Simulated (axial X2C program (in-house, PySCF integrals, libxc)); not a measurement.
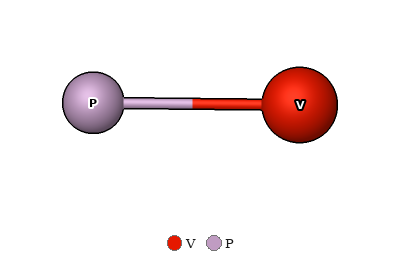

Fig. 1: The molecule at the reference distance of 2.184 Å.

VP⁺: relativistic diatomic calculation

- system: VP⁺, single determinant with M_S = 1/2 and |Λ| = 2.
- method: r2SCAN0, spin-free X2C-1e, V dyall-cv3z, P dyall-v3z (cores contracted) (axial X2C program (in-house, PySCF integrals, libxc))

### Input file
```
{"zs": [23, 15], "q": 1, "bas": ["dyall-cv3z", "dyall-v3z"], "levels": ["PBE0", "HF", "r2SCAN0"], "cc": true, "r0": 2.14, "thr": -2.0, "nmax": 90, "npts": 10, "nst": 2, "ntry": 6}
```

The line is the task of a batch: nuclear charges, charge, bases, the levels to run, a first guess of the distance and further settings. This report covers r2SCAN0 without spin-orbit coupling. The log is that of the reference distance 2.184 Å.

Hardware: 1 thread of AMD EPYC (Zen 3), 192 GiB of memory available, shared host.

The run was one of a batch that the task file lists, launched with:
```bash
python <driver script> task.json out
```

### Log
```
spin-free X2C-1e  r2SCAN0
basis functions 162  fitting functions 932  grid points 5079
iter        total energy     max residual
   1      -1291.028207854     6.07e-02
   2      -1291.030599029     4.95e-03
   3      -1291.030774800     5.10e-03
   4      -1291.030935658     3.17e-03
   5      -1291.030957345     4.67e-04
   6      -1291.030966348     9.88e-04
   7      -1291.030973569     1.01e-03
   8      -1291.030976641     2.74e-04
   9      -1291.030976952     4.46e-05
  10      -1291.030976983     3.71e-05
  11      -1291.030976988     9.92e-06
converged
one-electron -1934.61076774  Coulomb 628.78015499  exact exchange -16.79988257  xc functional -51.99303559  nuclear repulsion 83.59255392
```

### The points of the curve

| R (Å) | E (hartree) | dipole (D; origin at the first atom, positive when the second is positive) | highest filled (eV) | lowest empty (eV) |
| --- | --- | --- | --- | --- |
| 2.053 | −1291.025357 | −1.30 | −12.62 | −8.90 |
| 2.119 | −1291.029048 | −1.32 | −12.50 | −8.88 |
| 2.184 | −1291.030977 | −1.31 | −12.40 | −8.93 |
| 2.260 | −1291.031370 | −1.27 | −12.31 | −8.99 |
| 2.337 | −1291.030159 | −1.20 | −12.23 | −9.04 |

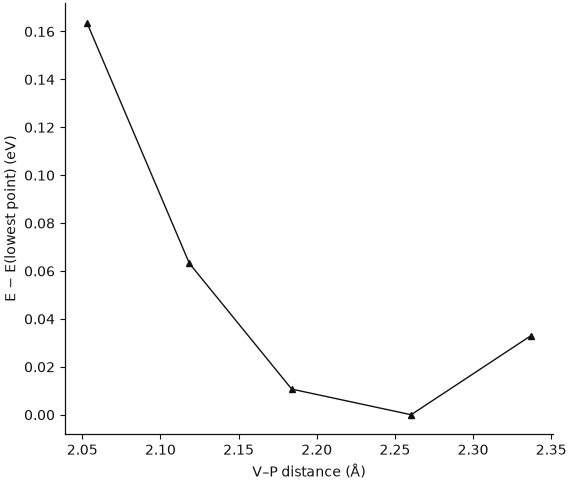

Fig. 2: Energy at 5 bond lengths, for one set of occupations held fixed; the line joins the points. A polynomial of degree 3 through 5 points gives rₑ = 2.239 Å, ωₑ = 335.2 cm⁻¹ and Bₑ = 0.1746 cm⁻¹. The minimum lies 1.51 eV below V⁺ + P, each computed as one determinant at the same level.

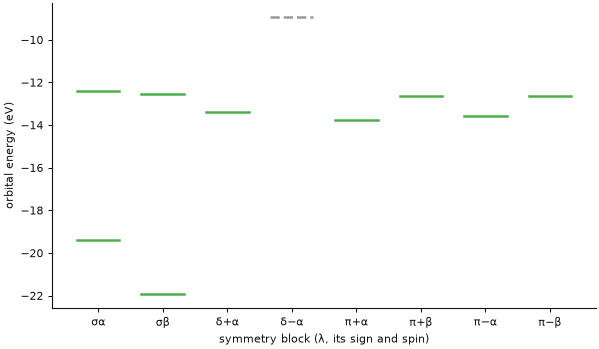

Fig. 3: Orbital energies near the frontier at 2.18 Å, filled (solid) and empty (dashed); a label such as π−α means λ = −1 and α spin. The highest filled orbital (σα; 45 % P p, 37 % V d) lies at −12.40 eV, the lowest empty one (δ−α; 100 % V d) at −8.93 eV.

### Summary

- outcome: converged
- bond length rₑ: 2.239 Å
- ωₑ: 335.2 cm⁻¹
- energy at the minimum: −1291.03144 hartree
- depth below the fragments: 1.51 eV
- largest ⟨S²⟩ along the curve: 2.57
- wall time: 16 s
- peak memory: 0.53 GiB

### Remarks

⟨S²⟩ reaches 2.57 where a pure state of this multiplicity has 0.75, so the determinant is spin-contaminated. Caveats: 5 of the 10 points asked for were kept.
